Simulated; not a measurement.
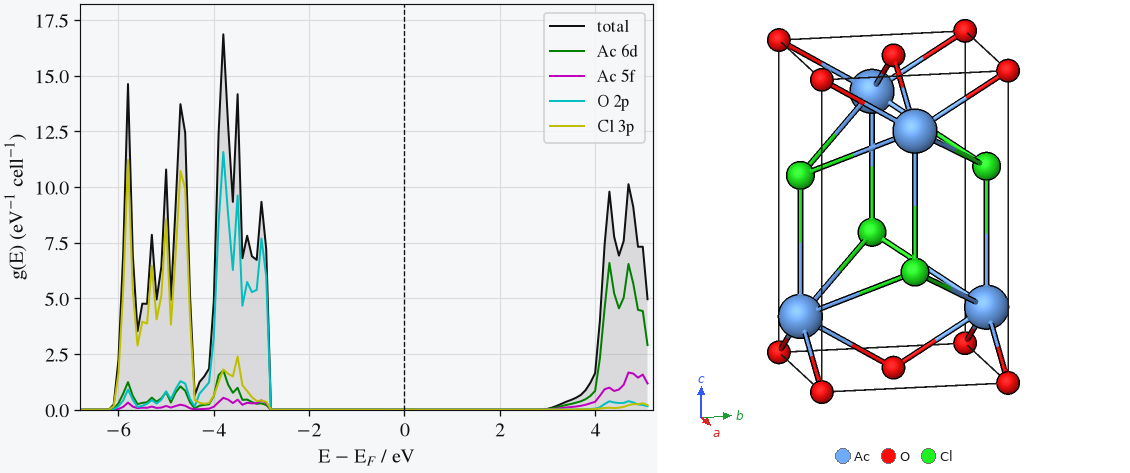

What does this figure show?

Density of states of AcClO, space group P4/nmm, 6 atoms in the cell, PbFCl type, beside the structure. DFT PBE+U by linear response, scalar-relativistic, plane waves, PAW, no spin polarisation, 6×6×4 k mesh, 600 eV cutoff. Energies are counted from the Fermi level. The partial curves are projected on Löwdin-orthogonalised atomic shells.

There is a gap; over the k points computed it is 5.70 eV. By projected weight, the top eV of the valence band is O 2p (75 %); the bottom eV of the conduction band is Ac 6d (60 %) and Ac 5f (30 %). The gap is of charge-transfer type, from anion p to metal d states. The upper group of valence states starts about 3.2 eV under the valence-band top (which lies at −2.9 eV on this axis), with a gap beneath it; it holds about 24 electrons a cell.

The cell is at 7 GPa in this functional. Spin-orbit coupling is left out, which matters for Ac.

The run behind this (6 atoms in its input) took 76 s of wall time on 8 threads of Arm Neoverse V2, with a peak memory of 2.2 GiB. The host was shared, so the time is rough. The program was a development build.
